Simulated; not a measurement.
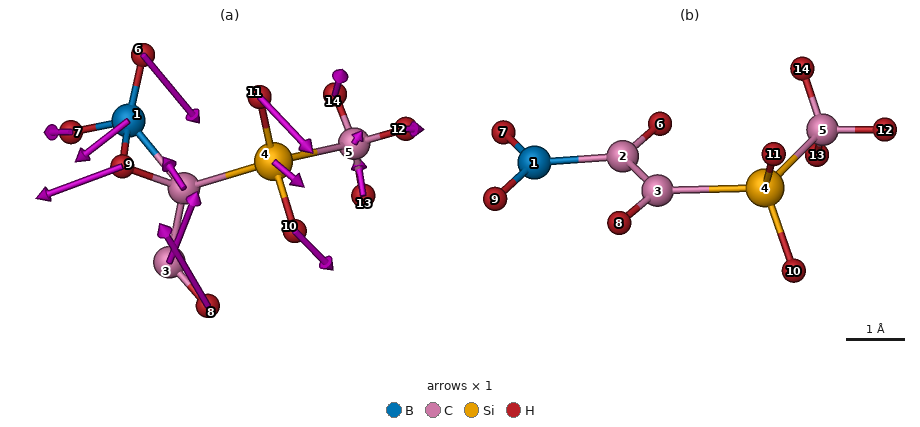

The structure of C$_{3}$H$_{9}$BSi before (left) and after (right) a relaxation, at one scale. The purple arrows give the displacements, at their true length.

A ball-and-stick model, seen face on.

The run was meant to prepare an end point of a later path (hydrogen shift) calculation, from a guessed geometry; whether the relaxed structure still is that end point isn't judged here.

The calculation used an electronic-structure code, RKS PBE/cc-pVDZ. Set-up: no spin polarisation; force threshold 0.02 eV/Å; at most 50 steps.

Summarise the run.

Over 42 accepted moves (46 points after the start) the energy falls by 110.9 kcal/mol. Largest force component: 4.7 eV/Å at the start, 0.016 eV/Å at the end. The line search rejected the trial steps at points 26, 31, 41, 44 of the run, counted from 0. H8 moves most after the best rigid fit: 2.17 Å. Largest moves by element: H 2.17 Å, C 1.67 Å, B 1.23 Å, Si 0.71 Å. Some distances before and after: B1–Si4 2.918 → 4.360 Å, C2–H6 2.411 → 1.107 Å, C2–H9 1.237 → 2.385 Å, B1–H6 1.180 → 2.315 Å. New bonds form: C2–H6 (2.41 → 1.11 Å), C3–Si4 (2.84 → 1.90 Å). Bonds break: B1–H6 (1.18 → 2.31 Å), C2–Si4 (1.89 → 2.92 Å). Among the angles between lasting bonds that change: C2–B1–H9 51.8° → 118.8°, H7–B1–H9 102.5° → 119.4°, H10–Si4–H11 112.4° → 107.0°. Among other motions, groups turn about C2–C3 by about 175°. Cost: 3.6 min on 2 threads of Arm Neoverse N1 (shared host), peak memory 0.17 GiB.
